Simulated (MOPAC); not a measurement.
# B$_{2}$H$_{6}$O$_{2}$: property calculation

The run: property calculation of B$_{2}$H$_{6}$O$_{2}$. Method and program: PM7, closed shell, dispersion built in (MOPAC 23.2.5).

The geometry was optimised with PM7.

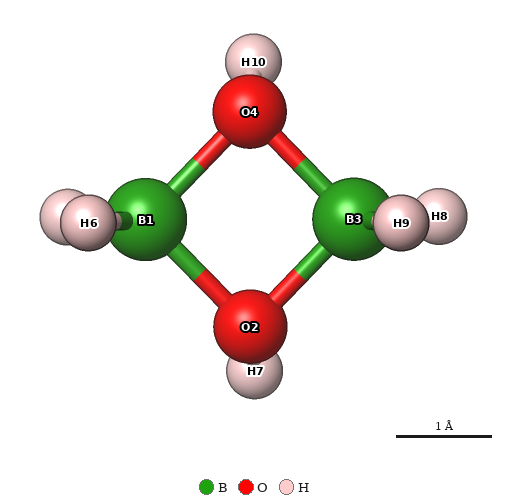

Figure 1. The input geometry (ball-and-stick view, seen at a tilt; atoms are numbered from 1 in the order of the input).

### The input (b2h6o2.mop)
```
pm7 bonds pi disp 1scf aux(precision=6) t=10m threads=1
properties of B2H6O2

B -0.456226 1 0.874452 1 -0.493561 1
O -1.022305 1 -0.467970 1 0.115321 1
B 0.394324 1 -0.704729 1 0.772081 1
O 0.998270 1 0.551023 1 0.028821 1
H -0.600850 1 1.060251 1 -1.652277 1
H -0.912125 1 1.830204 1 0.048950 1
H -1.267231 1 -1.137344 1 -0.554403 1
H 0.915177 1 -1.752823 1 0.602258 1
H 0.358468 1 -0.543359 1 1.950444 1
H 1.634918 1 0.326714 1 -0.679215 1
```

Launched with:
```bash
mopac b2h6o2.mop
```

### The program's output
```
MOPAC v23.2.5
PM7 CALCULATION RESULTS

 *  PM7        - The PM7 Hamiltonian to be used
 *  1SCF       - DO 1 SCF AND THEN STOP
 *  THREADS=1  - MULTI-THREADING NOT USED
 *  AUX        - OUTPUT AUXILIARY INFORMATION
 *  DISP       - PRINT DISPERSION AND HYDROGEN BOND ENERGIES
 *  BONDS      - FINAL BOND-ORDER MATRIX TO BE PRINTED
 *  PI         - BONDS MATRIX, SPLIT INTO SIGMA-PI-DELL COMPONENTS, TO BE PRINTED
pm7 bonds pi disp 1scf aux(precision=6) t=10m threads=1
 properties of B2H6O2

   ATOM   CHEMICAL          X               Y               Z
  NUMBER   SYMBOL      (ANGSTROMS)     (ANGSTROMS)     (ANGSTROMS)

     1       B         -0.45622600  *   0.87445200  *  -0.49356100  *
     2       O         -1.02230500  *  -0.46797000  *   0.11532100  *
     3       B          0.39432400  *  -0.70472900  *   0.77208100  *
     4       O          0.99827000  *   0.55102300  *   0.02882100  *
     5       H         -0.60085000  *   1.06025100  *  -1.65227700  *
     6       H         -0.91212500  *   1.83020400  *   0.04895000  *
     7       H         -1.26723100  *  -1.13734400  *  -0.55440300  *
     8       H          0.91517700  *  -1.75282300  *   0.60225800  *
     9       H          0.35846800  *  -0.54335900  *   1.95044400  *
    10       H          1.63491800  *   0.32671400  *  -0.67921500  *

          CARTESIAN COORDINATES

    NO.       ATOM           X           Y           Z

     1         B         -0.4562      0.8745     -0.4936
     2         O         -1.0223     -0.4680      0.1153
     3         B          0.3943     -0.7047      0.7721
     4         O          0.9983      0.5510      0.0288
     5         H         -0.6009      1.0603     -1.6523
     6         H         -0.9121      1.8302      0.0490
     7         H         -1.2672     -1.1373     -0.5544
     8         H          0.9152     -1.7528      0.6023
     9         H          0.3585     -0.5434      1.9504
    10         H          1.6349      0.3267     -0.6792

           Empirical Formula: H6 O2 B2  =    10 atoms

      MOLECULAR POINT GROUP   :   C2v

      RHF CALCULATION, NO. OF DOUBLY OCCUPIED LEVELS = 12

 -------------------------------------------------------------------------------
 pm7 bonds pi disp 1scf aux(precision=6) t=10m threads=1
 properties of B2H6O2

     1SCF WAS SPECIFIED, SO BFGS WAS NOT USED
     SCF FIELD WAS ACHIEVED

                              PM7 CALCULATION

          FINAL HEAT OF FORMATION =       -166.69517 KCAL/MOL =    -697.45260 KJ/MOL

          TOTAL ENERGY            =     -18164.07187 KCAL/MOL = ELECTRONIC ENERGY + CORE-CORE REPULSION
          ENERGY OF ATOMS         =      17997.60473 KCAL/MOL
                              SUM =       -166.46714 KCAL/MOL
          DISPERSION ENERGY       =         -0.22804 KCAL/MOL
                              SUM =       -166.69517 KCAL/MOL = FINAL HEAT OF FORMATION

          TOTAL ENERGY            =       -787.66871 EV
          ELECTRONIC ENERGY       =      -2267.31153 EV
          CORE-CORE REPULSION     =       1479.64283 EV
          COSMO AREA              =         97.06 SQUARE ANGSTROMS
          COSMO VOLUME            =         80.82 CUBIC ANGSTROMS

          IONIZATION POTENTIAL    =         10.681867 EV
          HOMO LUMO ENERGIES (EV) =        -10.682  0.059
          NO. OF FILLED LEVELS    =         12
          MOLECULAR WEIGHT        =         59.6662         POINT GROUP:  C2v

          MOLECULAR DIMENSIONS (Angstroms)

            Atom       Atom       Distance
            H     8    H     6     4.05996
            H     5    H     9     3.31742
            H     7    H    10     3.25292

          SCF CALCULATIONS        =          1

          WALL-CLOCK TIME         =      0.008 SECONDS
          COMPUTATION TIME        =      0.007 SECONDS

   ATOM   CHEMICAL          X               Y               Z
  NUMBER   SYMBOL      (ANGSTROMS)     (ANGSTROMS)     (ANGSTROMS)

     1       B         -0.45622600  *   0.87445200  *  -0.49356100  *
     2       O         -1.02230500  *  -0.46797000  *   0.11532100  *
     3       B          0.39432400  *  -0.70472900  *   0.77208100  *
     4       O          0.99827000  *   0.55102300  *   0.02882100  *
     5       H         -0.60085000  *   1.06025100  *  -1.65227700  *
     6       H         -0.91212500  *   1.83020400  *   0.04895000  *
     7       H         -1.26723100  *  -1.13734400  *  -0.55440300  *
     8       H          0.91517700  *  -1.75282300  *   0.60225800  *
     9       H          0.35846800  *  -0.54335900  *   1.95044400  *
    10       H          1.63491800  *   0.32671400  *  -0.67921500  *

                             CARTESIAN COORDINATES

   1    B       -0.456226000     0.874452000    -0.493561000
   2    O       -1.022305000    -0.467970000     0.115321000
   3    B        0.394324000    -0.704729000     0.772081000
   4    O        0.998270000     0.551023000     0.028821000
   5    H       -0.600850000     1.060251000    -1.652277000
   6    H       -0.912125000     1.830204000     0.048950000
   7    H       -1.267231000    -1.137344000    -0.554403000
   8    H        0.915177000    -1.752823000     0.602258000
   9    H        0.358468000    -0.543359000     1.950444000
  10    H        1.634918000     0.326714000    -0.679215000

           Empirical Formula: H6 O2 B2  =    10 atoms

      MOLECULAR POINT GROUP   :   C2v

                  EIGENVALUES
 -30.54109 -29.32197 -19.76505 -17.08494 -16.97849 -15.86289 -15.54509 -14.43744
 -12.70251 -12.62979 -11.28970 -10.68187   0.05870   1.45041   1.84556   2.19736
   3.67007   3.72552   4.62209   4.92117   6.80625   6.95227

              NET ATOMIC CHARGES AND DIPOLE CONTRIBUTIONS

  ATOM NO.   TYPE          CHARGE      No. of ELECS.   s-Pop       p-Pop
    1          B          -0.035050        3.0350     0.68410     2.35095
    2          O          -0.461836        6.4618     1.76847     4.69336
    3          B          -0.034523        3.0345     0.68448     2.35005
    4          O          -0.461850        6.4619     1.76849     4.69336
    5          H           0.055829        0.9442     0.94417
    6          H           0.102964        0.8970     0.89704
    7          H           0.337919        0.6621     0.66208
    8          H           0.055680        0.9443     0.94432
    9          H           0.102881        0.8971     0.89712
   10          H           0.337985        0.6620     0.66201
 DIPOLE           X         Y         Z       TOTAL
 POINT-CHG.     0.472    -1.078    -1.661     2.036
 HYBRID         0.162    -0.365    -0.566     0.693
 SUM            0.634    -1.444    -2.227     2.729

          ATOMIC ORBITAL ELECTRON POPULATIONS

     Atom    s        px        py        pz
    1  B   0.68410   0.47453   0.76570   1.11073
    2  O   1.76847   1.65357   1.47779   1.56200
    3  B   0.68448   0.49218   0.83735   1.02052
    4  O   1.76849   1.50073   1.65397   1.53866
    5  H   0.94417
    6  H   0.89704
    7  H   0.66208
    8  H   0.94432
    9  H   0.89712
   10  H   0.66201

          SIGMA-PI BOND-ORDER MATRIX

                 S-SIGMA    P-SIGMA      P-PI     S-SIGMA    P-SIGMA      P-PI
                  B  1       B  1       B  1       O  2       O  2       O  2
------------------------------------------------------------------------------
 S-SIGMA  B  1   0.854041
 P-SIGMA  B  1   0.000000   2.375596
   P-PI   B  1   0.000000   0.000000   0.068312
 S-SIGMA  O  2   0.013258   0.093577   0.001631   0.350831
 P-SIGMA  O  2   0.121323   0.404648   0.001156   0.000000   1.824136
   P-PI   O  2   0.001453   0.011744   0.021755   0.000000   0.000000   0.092088
 S-SIGMA  B  3   0.007563   0.006738   0.000032   0.013173   0.121015   0.001437
 P-SIGMA  B  3   0.006733   0.000922   0.000443   0.093536   0.404959   0.011733
   P-PI   B  3   0.000032   0.000443   0.012024   0.001626   0.001204   0.021729
 S-SIGMA  O  4   0.013241   0.093597   0.001630   0.000014   0.005576   0.000589
 P-SIGMA  O  4   0.121237   0.404730   0.001199   0.005579   0.019036   0.003921
   P-PI   O  4   0.001442   0.011724   0.021780   0.000588   0.003921   0.006324
 S-SIGMA  H  5   0.296176   0.665036   0.003140   0.000171   0.000011   0.002150
 S-SIGMA  H  6   0.265778   0.675000   0.001697   0.000554   0.000930   0.001032
 S-SIGMA  H  7   0.001009   0.001051   0.000251   0.126341   0.735036   0.005059
 S-SIGMA  H  8   0.001482   0.001626   0.000155   0.000171   0.000012   0.002146
 S-SIGMA  H  9   0.002298   0.003711   0.001160   0.000568   0.000931   0.001017
 S-SIGMA  H 10   0.001016   0.001049   0.000259   0.000044   0.004379   0.000001

                 S-SIGMA    P-SIGMA      P-PI     S-SIGMA    P-SIGMA      P-PI
                  B  3       B  3       B  3       O  4       O  4       O  4
------------------------------------------------------------------------------
 S-SIGMA  B  3   0.854218
 P-SIGMA  B  3   0.000000   2.375525
   P-PI   B  3   0.000000   0.000000   0.068207
 S-SIGMA  O  4   0.013258   0.093468   0.001642   0.350808
 P-SIGMA  O  4   0.121391   0.404522   0.001177   0.000000   1.824112
   P-PI   O  4   0.001455   0.011721   0.021774   0.000000   0.000000   0.092149
 S-SIGMA  H  5   0.001482   0.001625   0.000155   0.000174   0.000011   0.002150
 S-SIGMA  H  6   0.002295   0.003712   0.001164   0.000563   0.000932   0.001023
 S-SIGMA  H  7   0.001024   0.001047   0.000262   0.000044   0.004381   0.000001
 S-SIGMA  H  8   0.296467   0.664942   0.003096   0.000172   0.000011   0.002150
 S-SIGMA  H  9   0.265875   0.675116   0.001630   0.000554   0.000928   0.001033
 S-SIGMA  H 10   0.001012   0.001047   0.000249   0.126287   0.735058   0.005063

                 S-SIGMA    S-SIGMA    S-SIGMA    S-SIGMA    S-SIGMA    S-SIGMA
                  H  5       H  6       H  7       H  8       H  9       H 10
------------------------------------------------------------------------------
 S-SIGMA  H  5   0.996883
 S-SIGMA  H  6   0.024268   0.989398
 S-SIGMA  H  7   0.000034   0.005107   0.885811
 S-SIGMA  H  8   0.000143   0.000121   0.000033   0.996900
 S-SIGMA  H  9   0.000121   0.000094   0.005133   0.024140   0.989415
 S-SIGMA  H 10   0.000035   0.005128   0.000000   0.000034   0.005107   0.885766

          BONDING CONTRIBUTION OF EACH M.O.

  1.1357  1.0127  1.7369  1.6498  1.4912  0.8896  1.4384  1.9325  1.7340  0.5033
  1.7680  1.5822 -1.1314 -1.7764 -1.3627 -1.5450 -2.0474 -2.0839 -1.7447 -1.8456
 -1.6831 -1.6540

            (VALENCIES)   BOND ORDERS

     1  B     (3.298)     5  H 0.964     6  H 0.942     4  O 0.671     2  O 0.671     3  B 0.035

     2  O     (2.267)     7  H 0.866     1  B 0.671     3  B 0.670     4  O 0.046

     3  B     (3.298)     8  H 0.965     9  H 0.943     4  O 0.670     2  O 0.670     1  B 0.035

     4  O     (2.267)    10  H 0.866     1  B 0.671     3  B 0.670     2  O 0.046

     5  H     (0.997)     1  B 0.964     6  H 0.024

     6  H     (0.989)     1  B 0.942     5  H 0.024

     7  H     (0.886)     2  O 0.866

     8  H     (0.997)     3  B 0.965     9  H 0.024

     9  H     (0.989)     3  B 0.943     8  H 0.024

    10  H     (0.886)     4  O 0.866

 *                    *
 * JOB ENDED NORMALLY *
 *                    *

 TOTAL JOB TIME:             0.01 SECONDS

 == MOPAC DONE ==
```

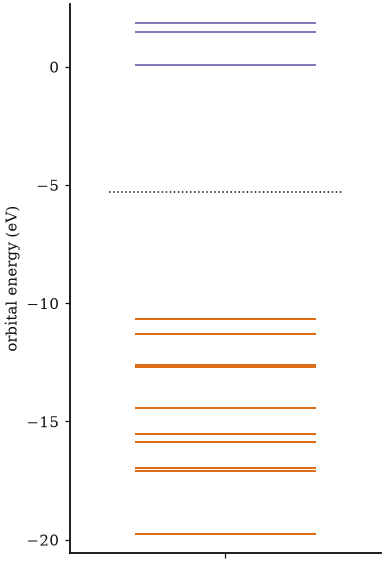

Figure 2. Orbital energies near the frontier; the dotted line parts filled from empty levels, and levels within 0.02 eV of each other stand side by side. Highest filled −10.68 eV, lowest empty 0.06 eV, 10.74 eV apart.

### Key numbers

```json
{"quantity": "outcome", "value": "converged"}
{"quantity": "total energy", "value": "−28.946291 hartree"}
{"quantity": "dispersion energy", "value": "−0.000363 hartree"}
{"quantity": "heat of formation", "value": "−166.70 kcal/mol"}
{"quantity": "basis functions", "value": "22"}
{"quantity": "HOMO", "value": "−10.68 eV"}
{"quantity": "LUMO", "value": "0.06 eV"}
{"quantity": "dipole moment", "value": "2.73 D"}
{"quantity": "hardware", "value": "1 thread of Arm Neoverse V2, 64 GiB of memory available, shared host"}
{"quantity": "peak memory", "value": "0.12 GiB"}
```

### Notes

MOPAC's energies along a path are heats of formation.
